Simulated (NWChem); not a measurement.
C2H7NSi: energy and gradient calculation (part 1 of 2)

The run: energy and gradient calculation of C2H7NSi, SMILES C=N[SiH2]C. Method and program: MP2/6-31G*, RHF (NWChem 7.3.0).

The geometry comes from this level: PBE0-D4/def2-TZVP.

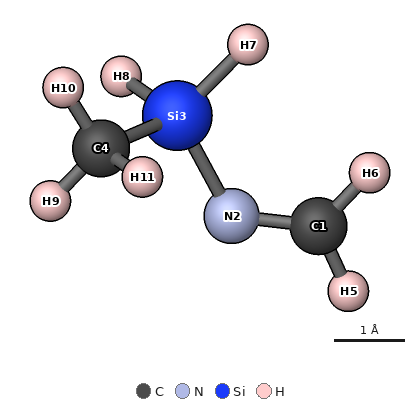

**Figure 1.** The structure (ball-and-stick view, seen at a tilt; atoms are numbered from 1 in the order of the input).

**Input**
```
start test
memory total 2200 mb

geometry units angstroms noautosym nocenter noautoz
C       -0.763200       2.027200       0.389900
N       -0.749500       1.001600      -0.336400
Si      -0.379200      -0.602800       0.247400
C        1.068600      -1.271000      -0.713200
H       -0.997700       3.009000      -0.039500
H       -0.550300       2.023600       1.471900
H       -0.075100      -0.581600       1.713400
H       -1.590400      -1.434700       0.023400
H        0.849500      -1.270200      -1.783000
H        1.292800      -2.296000      -0.407900
H        1.959900      -0.662200      -0.545500
end

basis spherical bse
* library 6-31G*
end

scf
thresh 1e-08
maxiter 80
end

mp2
freeze core 8
tight
end

task mp2 gradient
```

Machine: 1 thread of AMD EPYC (Zen 3), 32 GiB of memory available, shared host.

Launch command:
```bash
nwchem test.nw > test.out
```

**The program's output**
```
Northwest Computational Chemistry Package (NWChem) 7.3.0
             --------------------------------------------------------

           Job information
           ---------------

    nwchem branch   = 7.3.0
    use scalapack   = T
    input           = test.nw
    prefix          = test.
    data base       = ./test.db
    status          = startup
    nproc           =        1

           Memory information
           ------------------

    heap     =     72089598 doubles =      550.0 Mbytes
    stack    =     72089595 doubles =      550.0 Mbytes
    global   =    144179200 doubles =     1100.0 Mbytes (distinct from heap & stack)
    total    =    288358393 doubles =     2200.0 Mbytes
    verify   = yes
    hardfail = no

           Directory information
           ---------------------

  0 permanent = .
  0 scratch   = .

                                NWChem Input Module
                                -------------------

 Scaling coordinates for geometry "geometry" by  1.889725989
 (inverse scale =  0.529177249)

                             Geometry "geometry" -> ""
                             -------------------------

 Output coordinates in angstroms (scale by  1.889725989 to convert to a.u.)

  No.       Tag          Charge          X              Y              Z
 ---- ---------------- ---------- -------------- -------------- --------------
    1 C                    6.0000    -0.76320000     2.02720000     0.38990000
    2 N                    7.0000    -0.74950000     1.00160000    -0.33640000
    3 Si                  14.0000    -0.37920000    -0.60280000     0.24740000
    4 C                    6.0000     1.06860000    -1.27100000    -0.71320000
    5 H                    1.0000    -0.99770000     3.00900000    -0.03950000
    6 H                    1.0000    -0.55030000     2.02360000     1.47190000
    7 H                    1.0000    -0.07510000    -0.58160000     1.71340000
    8 H                    1.0000    -1.59040000    -1.43470000     0.02340000
    9 H                    1.0000     0.84950000    -1.27020000    -1.78300000
   10 H                    1.0000     1.29280000    -2.29600000    -0.40790000
   11 H                    1.0000     1.95990000    -0.66220000    -0.54550000

      Atomic Mass
      -----------

      C                 12.000000
      N                 14.003070
      Si                27.976930
      H                  1.007825

 Effective nuclear repulsion energy (a.u.)     159.5228835934

            Nuclear Dipole moment (a.u.)
            ----------------------------
        X                 Y               Z
 ---------------- ---------------- ----------------
   -14.8044913397     3.5849991729    -0.7524888887

            XYZ format geometry
            -------------------
    11
 geometry
 C                    -0.76320000     2.02720000     0.38990000
 N                    -0.74950000     1.00160000    -0.33640000
 Si                   -0.37920000    -0.60280000     0.24740000
 C                     1.06860000    -1.27100000    -0.71320000
 H                    -0.99770000     3.00900000    -0.03950000
 H                    -0.55030000     2.02360000     1.47190000
 H                    -0.07510000    -0.58160000     1.71340000
 H                    -1.59040000    -1.43470000     0.02340000
 H                     0.84950000    -1.27020000    -1.78300000
 H                     1.29280000    -2.29600000    -0.40790000
 H                     1.95990000    -0.66220000    -0.54550000

 ==============================================================================
                                internuclear distances
 ------------------------------------------------------------------------------
       center one      |      center two      | atomic units |  angstroms
 ------------------------------------------------------------------------------
    2 N                |   1 C                |     2.37501  |     1.25680
    3 Si               |   2 N                |     3.30137  |     1.74701
    4 C                |   3 Si               |     3.51782  |     1.86155
    5 H                |   1 C                |     2.07294  |     1.09695
    6 H                |   1 C                |     2.08390  |     1.10275
    7 H                |   3 Si               |     2.82960  |     1.49736
    8 H                |   3 Si               |     2.80880  |     1.48635
    9 H                |   4 C                |     2.06359  |     1.09201
   10 H                |   4 C                |     2.06499  |     1.09275
   11 H                |   4 C                |     2.06420  |     1.09233
 ------------------------------------------------------------------------------
                         number of included internuclear distances:         10
 ==============================================================================

 ==============================================================================
                                 internuclear angles
 ------------------------------------------------------------------------------
        center 1       |       center 2       |       center 3       |  degrees
 ------------------------------------------------------------------------------
    2 N                |   1 C                |   5 H                |   120.43
    2 N                |   1 C                |   6 H                |   124.21
    5 H                |   1 C                |   6 H                |   115.36
    1 C                |   2 N                |   3 Si               |   123.96
    2 N                |   3 Si               |   4 C                |   108.79
    2 N                |   3 Si               |   7 H                |   110.93
    2 N                |   3 Si               |   8 H                |   106.91
    4 C                |   3 Si               |   7 H                |   110.63
    4 C                |   3 Si               |   8 H                |   110.80
    7 H                |   3 Si               |   8 H                |   108.72
    3 Si               |   4 C                |   9 H                |   110.44
    3 Si               |   4 C                |  10 H                |   110.62
    3 Si               |   4 C                |  11 H                |   110.81
    9 H                |   4 C                |  10 H                |   108.39
    9 H                |   4 C                |  11 H                |   108.28
   10 H                |   4 C                |  11 H                |   108.21
 ------------------------------------------------------------------------------
                            number of included internuclear angles:         16
 ==============================================================================

 Summary of "ao basis" -> "" (spherical)
 ------------------------------------------------------------------------------
       Tag                 Description            Shells   Functions and Types
 ---------------- ------------------------------  ------  ---------------------
 *                           6-31G*                   on all atoms

                      Basis "ao basis" -> "ao basis" (spherical)
                      -----
  [basis functions not shown]

 Summary of "ao basis" -> "ao basis" (spherical)
 ------------------------------------------------------------------------------
       Tag                 Description            Shells   Functions and Types
 ---------------- ------------------------------  ------  ---------------------
 C                           6-31G*                  6       14   3s2p1d
 N                           6-31G*                  6       14   3s2p1d
 Si                          6-31G*                  8       18   4s3p1d
 H                           6-31G*                  2        2   2s

                                 NWChem SCF Module
                                 -----------------

  ao basis        = "ao basis"
  functions       =    74
  atoms           =    11
  closed shells   =    20
  open shells     =     0
  charge          =   0.00
  wavefunction    = RHF
  input vectors   = atomic
  output vectors  = ./test.movecs
  use symmetry    = F
  symmetry adapt  = F

 Summary of "ao basis" -> "ao basis" (spherical)
 ------------------------------------------------------------------------------
       Tag                 Description            Shells   Functions and Types
 ---------------- ------------------------------  ------  ---------------------
 C                           6-31G*                  6       14   3s2p1d
 N                           6-31G*                  6       14   3s2p1d
 Si                          6-31G*                  8       18   4s3p1d
 H                           6-31G*                  2        2   2s

 Forming initial guess at       0.1s

      Superposition of Atomic Density Guess
      -------------------------------------

 Sum of atomic energies:        -421.91918172

      Non-variational initial energy
      ------------------------------

 Total energy =    -424.031371
 1-e energy   =    -895.230619
 2-e energy   =     311.676364
 HOMO         =      -0.288382
 LUMO         =      -0.020810

 Starting SCF solution at       0.6s

 ----------------------------------------------
         Quadratically convergent ROHF

 Convergence threshold     :          1.000E-08
 Maximum no. of iterations :           80
 Final Fock-matrix accuracy:          1.000E-10
 ----------------------------------------------

              iter       energy          gnorm     gmax       time
             ----- ------------------- --------- --------- --------
                 1     -423.1006993211  9.54D-01  2.48D-01      1.6
                 2     -423.1595059476  3.53D-01  6.05D-02      3.8
                 3     -423.1713973552  2.26D-02  6.62D-03      6.4
                 4     -423.1715125132  2.42D-04  4.62D-05     10.5
                 5     -423.1715125214  6.02D-08  1.82D-08     18.2
                 6     -423.1715125214  7.67D-10  3.90D-10     22.8

       Final RHF  results
       ------------------

         Total SCF energy =   -423.171512521380
      One-electron energy =   -898.617573682739
      Two-electron energy =    315.923177567977
 Nuclear repulsion energy =    159.522883593381

        Time for solution =     22.2s

             Final eigenvalues
             -----------------

              1
    1  -68.7633
    2  -15.5466
    3  -11.2916
    4  -11.2015
    5   -6.1235
    6   -4.2295
    7   -4.2291
    8   -4.2286
    9   -1.2000
   10   -0.9477
   11   -0.8354
   12   -0.7069
   13   -0.6305
   14   -0.5894
   15   -0.5620
   16   -0.5419
   17   -0.4874
   18   -0.4599
   19   -0.4256
   20   -0.3852
   21    0.1412
   22    0.1743
   23    0.1973
   24    0.2420
   25    0.2631
   26    0.2740
   27    0.2941
   28    0.3048
   29    0.3311
   30    0.3412

                       ROHF Final Molecular Orbital Analysis
                       -------------------------------------

 Vector    9  Occ=2.000000D+00  E=-1.199993D+00
              MO Center= -7.3D-01,  1.3D+00, -2.0D-02, r^2= 7.5D-01
   Bfn.  Coefficient  Atom+Function         Bfn.  Coefficient  Atom+Function
  ----- ------------  ---------------      ----- ------------  ---------------
    16      0.362312   2 N  s                20      0.353102   2 N  s
     2      0.256444   1 C  s                15     -0.178127   2 N  s

 Vector   10  Occ=2.000000D+00  E=-9.477026D-01
              MO Center=  1.0D+00, -1.2D+00, -6.8D-01, r^2= 1.4D+00
   Bfn.  Coefficient  Atom+Function         Bfn.  Coefficient  Atom+Function
  ----- ------------  ---------------      ----- ------------  ---------------
    52      0.373138   4 C  s                48      0.353239   4 C  s
    47     -0.189589   4 C  s                34      0.160911   3 Si s

 Vector   11  Occ=2.000000D+00  E=-8.353668D-01
              MO Center= -6.7D-01,  1.6D+00,  2.4D-01, r^2= 2.5D+00
   Bfn.  Coefficient  Atom+Function         Bfn.  Coefficient  Atom+Function
  ----- ------------  ---------------      ----- ------------  ---------------
     2      0.291856   1 C  s                 6      0.287520   1 C  s
    20     -0.256877   2 N  s                16     -0.189206   2 N  s
    18      0.174465   2 N  py               34     -0.172260   3 Si s
    61      0.166054   5 H  s                 4      0.152066   1 C  py

 Vector   12  Occ=2.000000D+00  E=-7.068648D-01
              MO Center= -5.1D-01,  6.2D-01,  4.1D-01, r^2= 3.4D+00
   Bfn.  Coefficient  Atom+Function         Bfn.  Coefficient  Atom+Function
  ----- ------------  ---------------      ----- ------------  ---------------
    34      0.362539   3 Si s                 5      0.278645   1 C  pz
    18     -0.260515   2 N  py               30     -0.179150   3 Si s
    63      0.167845   6 H  s

 Vector   13  Occ=2.000000D+00  E=-6.305372D-01
              MO Center= -7.4D-01,  1.6D+00,  1.7D-01, r^2= 2.9D+00
   Bfn.  Coefficient  Atom+Function         Bfn.  Coefficient  Atom+Function
  ----- ------------  ---------------      ----- ------------  ---------------
     4      0.306216   1 C  py                5     -0.232476   1 C  pz
    19     -0.221952   2 N  pz               61      0.220072   5 H  s
    34      0.155031   3 Si s

 Vector   14  Occ=2.000000D+00  E=-5.893811D-01
              MO Center= -1.1D-01, -2.8D-01,  2.0D-02, r^2= 3.7D+00
   Bfn.  Coefficient  Atom+Function         Bfn.  Coefficient  Atom+Function
  ----- ------------  ---------------      ----- ------------  ---------------
    18      0.257705   2 N  py               36     -0.186126   3 Si py
    51      0.180788   4 C  pz                4     -0.172149   1 C  py
    20     -0.170355   2 N  s                37      0.166913   3 Si pz
    34      0.160103   3 Si s

 Vector   15  Occ=2.000000D+00  E=-5.620218D-01
              MO Center=  1.1D+00, -1.0D+00, -6.7D-01, r^2= 2.1D+00
   Bfn.  Coefficient  Atom+Function         Bfn.  Coefficient  Atom+Function
  ----- ------------  ---------------      ----- ------------  ---------------
    50      0.241525   4 C  py               73      0.238887  11 H  s
    49      0.232361   4 C  px               51      0.223121   4 C  pz
    74      0.187811  11 H  s                69     -0.176499   9 H  s

 Vector   16  Occ=2.000000D+00  E=-5.419096D-01
              MO Center=  6.6D-01, -1.1D+00, -5.2D-01, r^2= 3.1D+00
   Bfn.  Coefficient  Atom+Function         Bfn.  Coefficient  Atom+Function
  ----- ------------  ---------------      ----- ------------  ---------------
    50      0.290934   4 C  py               71     -0.240690  10 H  s
    51     -0.212724   4 C  pz               72     -0.198350  10 H  s
    18      0.180248   2 N  py               54      0.166179   4 C  py
    69      0.156330   9 H  s
```

Time and hardware: the NWChem run behind this (11 atoms in its input) took 56 s of wall time on one thread of AMD EPYC 7R43 (Zen 3). The machine was shared with other jobs.
